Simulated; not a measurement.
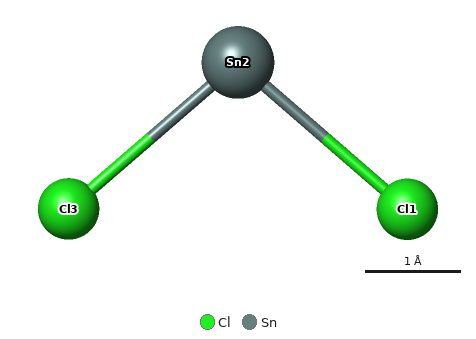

Fig. 1: The input geometry (ball-and-stick view, seen on its broad side; atoms are numbered from 1 in the order of the input). Sticks mark near contacts. Bond lengths as drawn: Cl–Sn 2.36 Å.

**Geometry relaxation of SnCl2 (charge +1)**

- system: SnCl2, charge +1, multiplicity 2
- method: PBE0/def2-SVP, UKS, core potentials def2-SVP

The geometry comes from this level: PBE0-D4/def2-TZVP. Figures and captions count atoms from 1; the log counts them from 0 in places.

The program's output:
```
The last accepted step is kept in runs//last_step.txt (removed where the run ends without a failure and the disk answers)
Functional definition: PBE0
  name "PBE0"
  parameter a = 0.25
  parameter kappa = 0.804
  parameter beta = 0.06672455060314922
  exchange = (1 - a)*pbe_x(kappa = kappa, mu = beta*pi^2/3) + a*exact_x
  correlation = pbe_c(beta = beta)
711 factors; integrals over basis functions are off by at most 3.2e-4 eV
mean field evaluation 1: about -30848.3233 eV, gradient 2.7e1 eV
mean field evaluation 2: about -30822.8688 eV, gradient 6.7e1 eV
mean field evaluation 4: about -30853.6447 eV, gradient 2.4e0 eV
mean field evaluation 8: about -30853.6951 eV, gradient 2.6e-1 eV
mean field evaluation 16: about -30853.6959 eV, gradient 1.6e-4 eV
mean field evaluation 32: about -30853.6841 eV, gradient 1.1e0 eV
mean field -30853.69594561 eV, -1133.8524126150 hartree, gradient 1.4e-5 eV, S^2 0.759402; 3 other end points of the search recorded, 0 dependent functions left out
the calculation of the forces begins
reference -30853.69596712 eV, -1133.8524134053 hartree; 28, 27 occupied and 34, 35 virtual orbitals, 711 factors
relax step   1: F+E_penalty+E_count = -30853.69594561 eV  Δ(F+E_penalty+E_count) = +0.000e0 eV  max|allowed force component| = 8.540e-1 eV/Å  Δτ_max = 0.0000 Å  (67 SCF iters, accepted)
these checks for a lower state are left out or cut short: starts, cluster_reference, orbital_swaps, neighbouring_geometries, increment
711 factors; integrals over basis functions are off by at most 3.2e-4 eV
mean field -30853.84939430 eV, -1133.8580517502 hartree, gradient 2.1e-5 eV, S^2 0.758075; 0 other end points of the search recorded, 0 dependent functions left out
the calculation of the forces begins
reference -30853.84941676 eV, -1133.8580525757 hartree; 28, 27 occupied and 34, 35 virtual orbitals, 711 factors
relax step   2: F+E_penalty+E_count = -30853.84939430 eV  Δ(F+E_penalty+E_count) = -1.534e-1 eV  max|allowed force component| = 3.971e-1 eV/Å  Δτ_max = 0.1951 Å  (38 SCF iters, accepted)
these checks for a lower state are left out or cut short: starts, cluster_reference, orbital_swaps, neighbouring_geometries, increment
711 factors; integrals over basis functions are off by at most 3.2e-4 eV
mean field -30853.86494620 eV, -1133.8586232721 hartree, gradient 9.6e-6 eV, S^2 0.757380; 0 other end points of the search recorded, 0 dependent functions left out
the calculation of the forces begins
reference -30853.86496889 eV, -1133.8586241060 hartree; 28, 27 occupied and 34, 35 virtual orbitals, 711 factors
relax step   3: F+E_penalty+E_count = -30853.86494620 eV  Δ(F+E_penalty+E_count) = -1.555e-2 eV  max|allowed force component| = 7.945e-2 eV/Å  Δτ_max = 0.0986 Å  (32 SCF iters, accepted)
these checks for a lower state are left out or cut short: starts, cluster_reference, orbital_swaps, neighbouring_geometries, increment
711 factors; integrals over basis functions are off by at most 3.2e-4 eV
mean field -30853.86751263 eV, -1133.8587175865 hartree, gradient 1.2e-5 eV, S^2 0.757278; 0 other end points of the search recorded, 0 dependent functions left out
the calculation of the forces begins
reference -30853.86753533 eV, -1133.8587184210 hartree; 28, 27 occupied and 34, 35 virtual orbitals, 711 factors
relax step   4: F+E_penalty+E_count = -30853.86751263 eV  Δ(F+E_penalty+E_count) = -2.566e-3 eV  max|allowed force component| = 1.616e-2 eV/Å  Δτ_max = 0.0291 Å  (32 SCF iters, accepted)
these checks for a lower state are left out or cut short: starts, cluster_reference, orbital_swaps, neighbouring_geometries, increment
711 factors; integrals over basis functions are off by at most 3.2e-4 eV
mean field evaluation 64: about -30853.8676 eV, gradient 2.1e-5 eV
mean field -30853.86761317 eV, -1133.8587212813 hartree, gradient 2.1e-5 eV, S^2 0.757254; 0 other end points of the search recorded, 0 dependent functions left out
the calculation of the forces begins
reference -30853.86763586 eV, -1133.8587221154 hartree; 28, 27 occupied and 34, 35 virtual orbitals, 711 factors
relax step   5: F+E_penalty+E_count = -30853.86761317 eV  Δ(F+E_penalty+E_count) = -1.005e-4 eV  max|allowed force component| = 4.433e-4 eV/Å  Δτ_max = 0.0066 Å  (27 SCF iters, accepted)
```

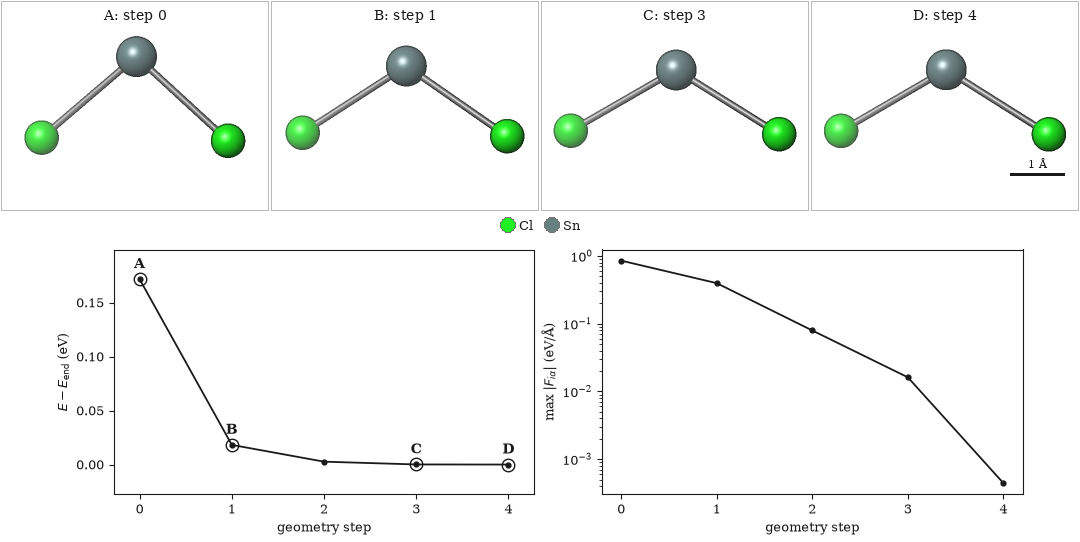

Fig. 2: Frames of the relaxation (ball-and-stick view, seen at a tilt) above the curves, on which the letters mark them (the first geometry is step 0 here and step 1 in the log).

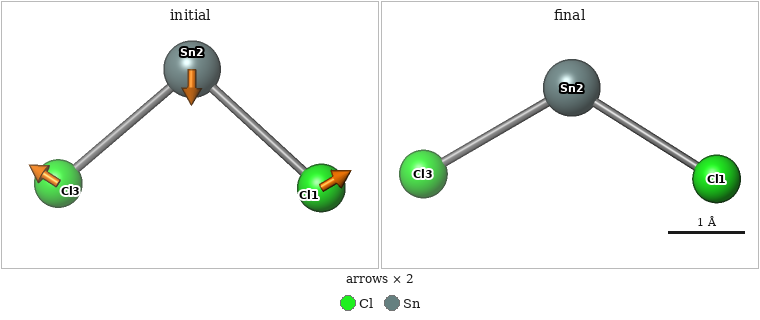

Fig. 3: Before (left) and after (right) the relaxation, at one scale (ball-and-stick view, seen at a tilt). The orange arrows give the displacements, magnified 2 times. After 4 geometry steps the energy has fallen by 0.172 eV. The largest force component goes from 0.85 to 0.00044 eV/Å. The atom that moves furthest after the best rigid fit is Sn2 (0.25 Å). By element the largest moves are Sn 0.25 Å, Cl 0.24 Å. Distances before and after: Cl1–Sn2 2.363 → 2.314 Å. Among the angles that change: Cl1–Sn2–Cl3 98.4° → 118.9°. (Atoms are counted from 1 in the order of the input.)

```
711 factors; integrals over basis functions are off by at most 3.2e-4 eV
mean field -30853.86761317 eV, -1133.8587212813 hartree, gradient 2.1e-5 eV, S^2 0.757254; 1 other end points of the search recorded, 0 dependent functions left out
the calculation of the forces begins
reference -30853.86763586 eV, -1133.8587221154 hartree; 28, 27 occupied and 34, 35 virtual orbitals, 711 factors
Total energy: -30853.86763586 eV, -1133.8587221154 hartree
Atom 0 at     1.146828     1.458738     0.777451 Å, force     0.000097    -0.000400     0.000010 eV/Å
Atom 1 at    -0.607514     0.389843    -0.287741 Å, force    -0.000443     0.000302    -0.000208 eV/Å
Atom 2 at    -0.550214    -1.913482    -0.502910 Å, force     0.000347     0.000098     0.000198 eV/Å
Dipole moment:    -0.346767     0.236282    -0.162703 e Å
```

Trajectory as extended XYZ (Å, eV, eV/Å), 5 frames, from step=1 to step=5:
```
3
Properties=species:S:1:pos:R:3:forces:R:3 step=1 energy=-30853.69595
Cl    1.1542    1.2207    0.7560   -0.4535   0.2382  -0.2204
Sn   -0.7969    0.5189   -0.3766    0.8540  -0.5821   0.4007
Cl   -0.3682   -1.8045   -0.3926   -0.4005   0.3440  -0.1803
3
Properties=species:S:1:pos:R:3:forces:R:3 step=2 energy=-30853.84939
Cl    1.1601    1.4142    0.7799   -0.3077  -0.0815  -0.1755
Sn   -0.6607    0.4261   -0.3127    0.3971  -0.2706   0.1863
Cl   -0.5104   -1.9052   -0.4804   -0.0894   0.3521  -0.0108
3
Properties=species:S:1:pos:R:3:forces:R:3 step=3 energy=-30853.86495
Cl    1.1493    1.4940    0.7826   -0.0432  -0.0727  -0.0312
Sn   -0.5847    0.3743   -0.2771    0.0098  -0.0067   0.0046
Cl   -0.5755   -1.9332   -0.5187    0.0334   0.0795   0.0266
3
Properties=species:S:1:pos:R:3:forces:R:3 step=4 energy=-30853.86751
Cl    1.1474    1.4653    0.7784   -0.0090  -0.0144  -0.0064
Sn   -0.6034    0.3870   -0.2858    0.0026  -0.0018   0.0012
Cl   -0.5549   -1.9172   -0.5058    0.0064   0.0162   0.0052
3
Properties=species:S:1:pos:R:3:forces:R:3 step=5 energy=-30853.86761
Cl    1.1468    1.4587    0.7775    0.0001  -0.0004   0.0000
Sn   -0.6075    0.3898   -0.2877   -0.0004   0.0003  -0.0002
Cl   -0.5502   -1.9135   -0.5029    0.0003   0.0001   0.0002
```

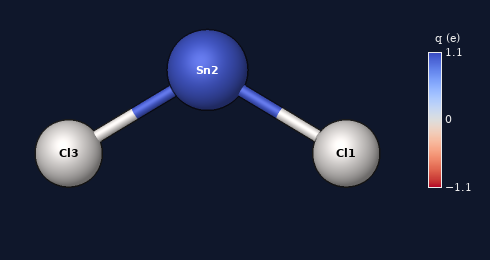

Fig. 4: Mulliken charges, as the colour of each atom (ball-and-stick view, seen at a tilt; atoms are numbered from 1 in the order of the input). By element: Cl −0.02 and Sn +1.04 e.

The run was set up as follows.

Input:
```yaml
crystal:
  periodic: [false, false, false]
  atoms:
    - symbol: Cl
      position_ang: [1.154200, 1.220700, 0.756000]
    - symbol: Sn
      position_ang: [-0.796900, 0.518900, -0.376600]
    - symbol: Cl
      position_ang: [-0.368200, -1.804500, -0.392600]
basis:
  gaussian:
    orbitals: def2-SVP
total_charge: 1
magnetization:
  spin_polarized: true
  initial_magnetization: 1
hamiltonian:
  xc: {name: PBE0}
relax: {}
```

Launched with:
```bash
dft run in.yaml --threads 1 --pin off --max-ram 3480MiB --events-out events.jsonl --progress --plain --runs-dir runs
```

Key numbers:

- outcome: converged
- total energy: −1133.858722 hartree
- basis functions: 62
- largest force: 0.001 eV/Å
- ⟨S²⟩: 0.757
- SCF solution under orbital rotations: stable
- hardware: 1 thread of Arm Neoverse V1, 24 GiB of memory available, shared host
- wall time: 23 s
- peak memory: 0.18 GiB
